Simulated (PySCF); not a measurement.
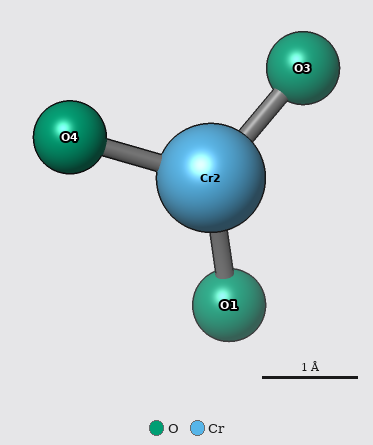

Figure 1. The structure (ball-and-stick view, seen at a tilt; atoms are numbered from 1 in the order of the input). Sticks mark near contacts. Bond lengths as drawn: Cr–O 1.56 Å.

Single-point calculation, with input and output: CrO3 (charge +1)

- system: CrO3 (chromic anhydride), charge +1, multiplicity 2
- method: SCS-MP2/def2-SVP, UHF (PySCF 2.14.0)

The geometry is that of the parent species in another charge or spin state. The geometry comes from this level: PBE0-D4/def2-TZVP.

The input (input.py)
```python
from pyscf import gto, mp

molecule = gto.M(
    atom=[
    ('O', (-1.163680, -0.584640, 0.796540)),
    ('Cr', (0.035750, 0.194420, 0.166920)),
    ('O', (1.408990, -0.550380, 0.205610)),
    ('O', (-0.281060, 0.940610, -1.169070)),
],
    spin=1,
    charge=1,
    verbose=3,
    max_memory=1860,
    basis='def2-svp',
)

mf = molecule.UHF()
mf.conv_tol = 1e-10
mf.kernel()
if not mf.converged:
    mf = mf.newton().run(mf.mo_coeff, mf.mo_occ)

pt = mp.MP2(mf, frozen=8).run()
energy = mf.e_tot + 1.2 * pt.e_corr_os + pt.e_corr_ss / 3
print('Final energy', energy)
```

Run on 1 thread of Arm Neoverse N1, 98 GiB of memory available, shared host.

Launch command:
```bash
OMP_NUM_THREADS=1 python input.py
```

What the program printed
```
WARN: HOMO -0.493289888097449 >= LUMO -0.493289888097449

SCF not converged.
SCF energy = -1266.8203584921 after 50 cycles  <S^2> = 2.5037339  2S+1 = 3.3188756
converged SCF energy = -1266.82035845902  <S^2> = 2.5037131  2S+1 = 3.3188631
E(UMP2) = -1267.78952022066  E_corr = -0.969161761645477
E(SCS-UMP2) = -1267.72079660715  E_corr = -0.900438148132218
Final energy -1267.720796607151
```

Results in brief

```tsv
quantity	value
outcome	converged
total energy	−1267.720797 hartree
SCF energy	−1266.820358 hartree
correlation energy	−0.900438 hartree
basis functions	73
⟨S²⟩	2.504
wall time	6.3 s
peak memory	0.17 GiB
```

Remarks

The record of the run, not the program, notes: dipole of an ion depends on the origin; spin contamination. ⟨S²⟩ is 2.50 against 0.75 for a pure state: the solution is spin-contaminated.
